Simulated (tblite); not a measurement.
**Frequency calculation of C7H9**

System: C7H9, multiplicity 2, SMILES C=[C]C(=C)C1CC1.
Method: GFN2-xTB harmonic vibrations, gas phase (tblite 0.8.0).

It belongs to a series of runs on one base structure; here: H added to sp C.

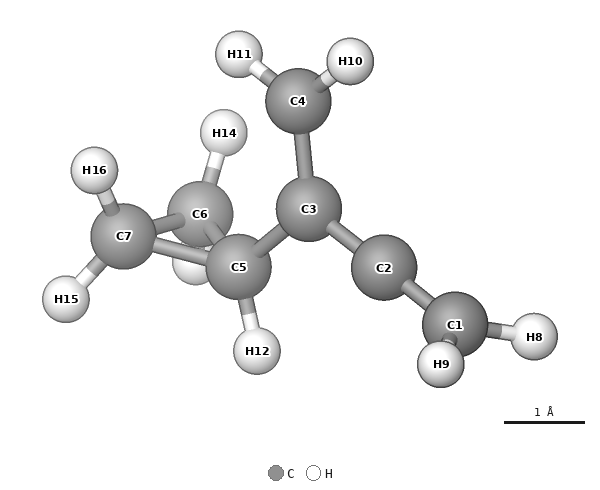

The structure as given in the input (ball-and-stick view, seen at a tilt; atoms are numbered from 1 in the order of the input). Bond lengths as drawn: C–C 1.29 to 1.50 Å and C–H 1.07 to 1.08 Å.

Input file
```
{"job": {"kind": "ir", "xc": "GFN2-xTB", "basis": "xTB"}, "charge": 0, "multiplicity": 2}
C      2.551149    -0.951489    -1.359831
C      1.605574    -0.362947    -0.713558
C      0.599644     0.239565    -0.038606
C      0.788194     1.434308     0.623686
C     -0.718957    -0.458891    -0.053540
C     -2.001376     0.325039    -0.094342
C     -1.623455    -0.416671     1.146655
H      2.747994    -0.761000    -2.408320
H      3.215053    -1.671164    -0.895487
H      1.747914     1.916437     0.616941
H     -0.006396     1.916711     1.159713
H     -0.699521    -1.386428    -0.613822
H     -2.811077    -0.055698    -0.698739
H     -1.934403     1.402134    -0.089252
H     -2.171576    -1.311139     1.402145
H     -1.296360     0.150177     2.004945
```

The first line tells a small driver script what to run in tblite; the rest is the geometry in Å.

Launched with:
```bash
OMP_NUM_THREADS=1 python <driver script> task.json out
```

What the program printed
```
mode    cm-1     km/mol
  1      66.5      0.27
  2     132.7      0.28
  3     167.3      2.40
  4     258.2      0.24
  5     260.1      0.10
  6     419.5      0.25
  7     434.6      0.04
  8     515.2      0.23
  9     519.6      0.04
 10     567.1      0.02
 11     707.0     28.98
 12     760.6      0.25
 13     810.7      0.05
 14     856.6     34.61
 15     863.6      0.34
 16     930.9      0.75
 17     936.8      3.52
 18     967.7      3.72
 19    1004.4      5.09
 20    1066.4      0.50
 21    1068.1      0.92
 22    1080.8      4.58
 23    1102.8      0.06
 24    1156.7      0.01
 25    1202.8     14.97
 26    1259.4      0.22
 27    1342.5      1.55
 28    1387.9      1.51
 29    1406.3      5.33
 30    1439.7      0.04
 31    1464.1      1.74
 32    1490.3      0.84
 33    1955.6     83.39
 34    2979.2     17.94
 35    3000.1     40.18
 36    3042.9     20.86
 37    3085.5     22.14
 38    3087.3     22.93
 39    3093.4     17.90
 40    3109.0     56.98
 41    3132.2     15.88
 42    3164.8     29.48
```

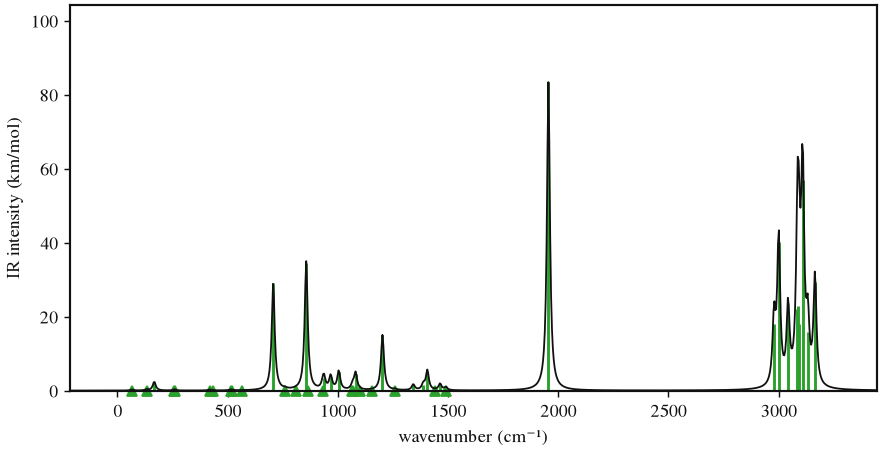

Harmonic infrared spectrum, unscaled: sticks (degenerate modes added up, dark ones marked on the axis) with a Lorentzian envelope of 16 cm⁻¹ full width, scaled to the tallest stick. 42 modes from 66 to 3165 cm⁻¹, none imaginary. The strongest line is at 1956 cm⁻¹ (83 km/mol).

Results in brief

| quantity | value |
| --- | --- |
| outcome | converged |
| total energy | −528.4555 eV |
| zero-point energy | 81.9100 kcal/mol |
| hardware | 1 CPU thread, shared host |
| peak memory | 0.17 GiB |

The GFN2-xTB harmonic vibrations run behind this (16 atoms in its input) needed 0.43 s (wall time) on one thread of Arm Neoverse V1. The machine was shared with other jobs, which can slow a run.
